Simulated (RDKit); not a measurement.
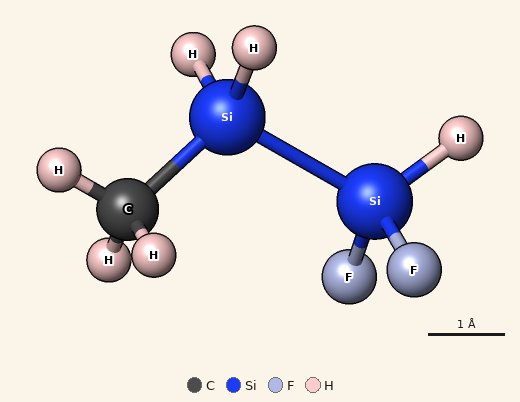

Figure 1. The input geometry (ball-and-stick view, seen at a tilt). Bond lengths as drawn: C–H 1.09 Å, C–Si 1.87 Å, F–Si 1.60 Å, H–Si 1.48 to 1.49 Å and Si–Si 2.34 Å.

**Single-point calculation of CH6F2Si2**

System: CH6F2Si2, SMILES C[SiH2][SiH](F)F.
Method: MMFF94 (RDKit 2026.09.1).

The geometry comes from this level: PBE0-D4/def2-TZVP.

Input file (job.py)
```python
# MMFF94 energy with RDKit
import json
import numpy as np
from rdkit import Chem
from rdkit.Chem import AllChem
from rdkit.Chem import rdDetermineBonds

mol = Chem.MolFromXYZFile("mol.xyz")
rdDetermineBonds.DetermineBonds(mol, charge=0)
print("perceived SMILES:", Chem.MolToSmiles(Chem.RemoveHs(mol)))
symbols = [a.GetSymbol() for a in mol.GetAtoms()]
start = mol.GetConformer().GetPositions().copy()

props = AllChem.MMFFGetMoleculeProperties(mol, mmffVariant="MMFF94")
ff = AllChem.MMFFGetMoleculeForceField(mol, props)
e = ff.CalcEnergy()
g = np.array(ff.CalcGrad()).reshape(-1, 3)
print(f"MMFF94 energy {e:.5f} kcal/mol, gradient norm {np.linalg.norm(g):.4f} kcal/mol/angstrom")
print("atom  type  charge   gradient")
for i, a in enumerate(symbols):
    print(f"{a:<2}{i + 1:<3} {props.GetMMFFAtomType(i):4d} {props.GetMMFFPartialCharge(i):8.4f}  " + " ".join(f"{c:9.4f}" for c in g[i]))
names = ["Bond", "Angle", "StretchBend", "Oop", "Torsion", "VdW", "Ele"]
terms = []
for name in names:
    for other in names:
        getattr(props, f"SetMMFF{other}Term")(other == name)
    terms.append(AllChem.MMFFGetMoleculeForceField(mol, props).CalcEnergy())
    print(f"{name:<12} {terms[-1]:11.5f} kcal/mol")
json.dump(dict(symbols=symbols, start=start.tolist(), energy=e, gradient=g.tolist(), charges_other=[props.GetMMFFPartialCharge(i) for i in range(len(symbols))], atom_types=[str(props.GetMMFFAtomType(i)) for i in range(len(symbols))], energy_term_names=names, energy_terms=terms), open("results.json", "w"))
```

File mol.xyz
```
11

C     -1.072600     1.156900     0.698300
Si     0.477100     0.106300     0.760500
Si     0.689200    -1.177500    -1.188200
F     -0.602900    -2.100500    -1.358300
F      0.723300    -0.211000    -2.459000
H     -1.959800     0.527500     0.604000
H     -1.169800     1.754000     1.607300
H     -1.042900     1.835000    -0.156900
H      0.451500    -0.830700     1.918200
H      1.699500     0.948900     0.881700
H      1.872800    -2.066000    -1.287200
```

Machine: 1 thread of Intel Xeon @ 2.50GHz (Skylake/Cascade Lake), 12 GiB of memory available, shared host.

Launch command:
```bash
python job.py
```

Output
```
perceived SMILES: C[SiH2][SiH](F)F
MMFF94 energy 31.73986 kcal/mol, gradient norm 20.8839 kcal/mol/angstrom
atom  type  charge   gradient
C 1      1  -0.0805    -9.1948    7.1558    1.1435
Si2     19   0.4805     0.3760    2.7167    5.1369
Si3     19   1.0220     2.2036   -2.4042   -1.5639
F 4     11  -0.4110     7.5870    6.1198   -2.0845
F 5     11  -0.4110    -2.1151   -7.7275    5.9927
H 6      5   0.0000     1.5007    0.6045   -0.2387
H 7      5   0.0000     0.1500   -0.7403   -1.0801
H 8      5   0.0000     0.1221   -1.3758    0.9237
H 9      5  -0.2000     1.1551   -1.7034   -1.8351
H 10     5  -0.2000     1.0220   -1.8909   -1.7240
H 11     5  -0.2000    -2.8066   -0.7549   -4.6705
Bond             0.57078 kcal/mol
Angle            0.93688 kcal/mol
StretchBend      0.00589 kcal/mol
Oop              0.00000 kcal/mol
Torsion          0.00425 kcal/mol
VdW             -0.23714 kcal/mol
Ele             30.45921 kcal/mol
```

Key numbers

```tsv
quantity	value
outcome	converged
total energy	0.050581 hartree
largest force	0.508 eV/Å
peak memory	0.075 GiB
```

Timing: the RDKit run behind this (11 atoms in its input) needed 0.28 s of wall time on one thread of Intel Xeon Platinum 8175M (Skylake/Cascade Lake). The machine was shared with other jobs, which can slow a run.
